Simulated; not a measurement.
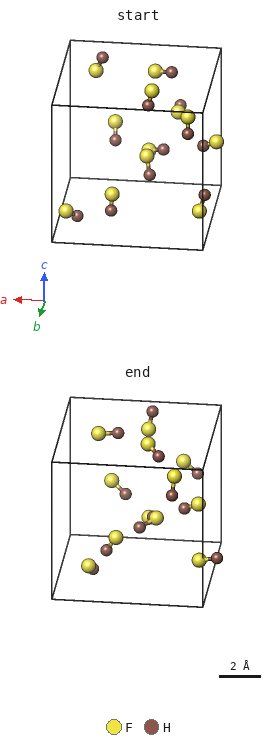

The structure of an amorphous cell of composition HF before (top) and after (bottom) a relaxation, at one scale.

The picture is a ball-and-stick view of the cell of the calculation, seen from a free direction.

The cell holds 12 HF. The run prepares the start of a later molecular dynamics calculation, from a guessed geometry.

Method: DFT PBE-D3(BJ), scalar-relativistic, plane waves, PAW.

Input
```yaml
accuracy: low
crystal:
  lattice:
    - [7.41686, 0.0, 0.0]
    - [0.0, 7.41686, 0.0]
    - [0.0, 0.0, 7.41686]
  atoms:
    - { symbol: F, position: [0.2759151, 0.0777576, 0.5561089] }
    - { symbol: H, position: [0.2754548, -0.04776, 0.5461275] }
    - { symbol: F, position: [0.429643, 0.517075, 0.4341887] }
    - { symbol: H, position: [0.4059091, 0.5575446, 0.3173409] }
    - { symbol: F, position: [0.8099708, 0.1622984, 0.8677159] }
    - { symbol: H, position: [0.7626848, 0.1937494, 0.9800963] }
    - { symbol: F, position: [0.1170079, 0.8460351, 0.8914952] }
    - { symbol: H, position: [0.1179338, 0.840259, 0.7657165] }
    - { symbol: F, position: [0.9485272, 0.6543707, 0.068159] }
    - { symbol: H, position: [0.8835736, 0.5728866, -0.0025225] }
    - { symbol: F, position: [-0.0401224, 0.579832, 0.5944777] }
    - { symbol: H, position: [0.0543707, 0.5236012, 0.5331292] }
    - { symbol: F, position: [0.3663332, 0.7573744, 1.0263382] }
    - { symbol: H, position: [0.3938553, 0.73032, 0.9064838] }
    - { symbol: F, position: [0.7032163, -0.0083468, 0.4199025] }
    - { symbol: H, position: [0.6917234, 0.0727964, 0.3243087] }
    - { symbol: F, position: [0.4037871, 0.2692777, 0.9364653] }
    - { symbol: H, position: [0.2896712, 0.3177881, 0.9583469] }
    - { symbol: F, position: [0.634793, 0.7185448, 0.2393449] }
    - { symbol: H, position: [0.6431622, 0.707625, 0.1141841] }
    - { symbol: F, position: [0.0286348, 0.9488422, 0.2594372] }
    - { symbol: H, position: [-0.0068397, 0.9496315, 0.3802488] }
    - { symbol: F, position: [0.4534692, 0.2112277, 0.3312855] }
    - { symbol: H, position: [0.3493966, 0.2706335, 0.3699421] }
basis:
  ecutwfc: 420.0
kpoints:
  mp_grid: { grid: [1, 1, 1] }
hamiltonian:
  xc: pbe
  dispersion: d3bj
scf:
  occupations: { method: fermi_dirac, width: 0.02 }
  lower_state_search: "off"
relax:
  f_tol: 0.3
  max_steps: 15
  adjacent_minimum: "off"
output:
  write_density: true
  write_potential: true
  elf: true
  volumetric_format: npy
```

Launched with:
```bash
dft run input.yaml --threads 1 --pin off --max-ram 3072MiB --backend cpu --events-out ev --progress --plain --runs-dir out
```

Q: Summarise the run.

A: The relaxation stopped without meeting its thresholds, so the last structure isn't shown to be converged. It used up its limit of 15 steps. Over 14 geometry steps the energy falls by 5.204 eV per cell of the calculation. The largest force component goes from 1.3 to 0.42 eV/Å. The forces were under the threshold at step 11 (counted from 0), but the run went on from there. The largest move is that of H18, 1.45 Å along [2 −2 1]. Largest moves by element: H 1.45 Å, F 1.20 Å. The lattice vectors keep their values. Some distances before and after: F3–H4 0.934 → 1.025 Å, F23–H24 0.934 → 0.999 Å, F19–H20 0.934 → 0.988 Å, F9–H10 0.934 → 0.983 Å. The run took 30 s on 1 thread of Intel(R) Xeon(R) Platinum 8488C (Sapphire Rapids), on a shared host, peak memory 0.45 GiB.

Limits of the set-up: the program's low-accuracy preset was used; the periodic images lie only 7.4 Å apart, so the values are limited by the cell's size.
